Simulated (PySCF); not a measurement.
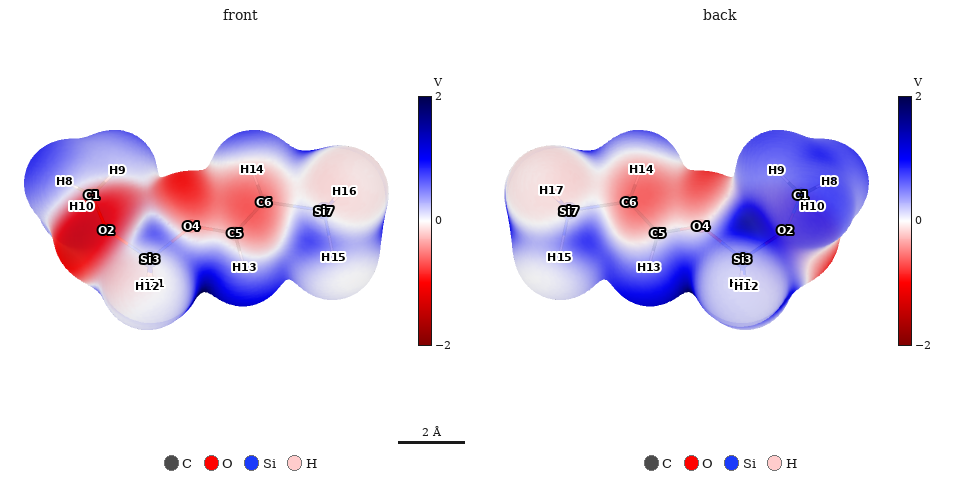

Figure 1: C3H10O2Si2. The molecular electrostatic potential painted on the density surface at 0.002 e/bohr³, seen from the front and from behind; the colour scale runs from red (negative) to blue (positive).

Geometry: GFN2-xTB.

The calculation used PySCF, PBE0/pcSseg-1, SCF density, gas phase, non-relativistic.

Input file:

```
{"job": {"kind": "nmr", "xc": "PBE0", "basis": "pcSseg-1"}, "charge": 0, "multiplicity": 1}
C     -3.360235     0.385664     1.023012
O     -2.916791    -0.516528     0.052811
Si    -1.674211    -0.439032    -0.966560
O     -0.324915    -0.234097    -0.073599
C      0.974680    -0.160482    -0.417816
C      1.948488    -0.033014     0.474279
Si     3.760933     0.085679     0.032186
H     -4.130702    -0.111062     1.614526
H     -2.542632     0.692310     1.678456
H     -3.787689     1.273704     0.550804
H     -1.765351     0.675817    -1.912886
H     -1.746311    -1.757893    -1.571684
H      1.176844    -0.214332    -1.482041
H      1.661045     0.007366     1.517003
H      3.938576    -0.136513    -1.403311
H      4.513544    -0.921227     0.786023
H      4.267727     1.415668     0.387812
```

Run with:

```sh
OMP_NUM_THREADS=1 python probes_run.py task.json out
```

### Which sites attract a positive test charge, and which a negative one?

A positive charge is drawn to the negative regions and a negative charge to the positive ones. The most negative region (about −1.2 V) lies over O2, the most positive (about +1.8 V) over Si3. O2 is a likely acceptor of a hydrogen bond.

### How polar is the molecule by this calculation?

Its dipole moment is 1.32 D.

The PBE0/pcSseg-1 NMR shielding run behind this (17 atoms in its input) took 36 s (wall time) on one thread of Arm Neoverse V2, with a peak memory of 0.81 GiB. The host was shared with other jobs, which can slow a run.
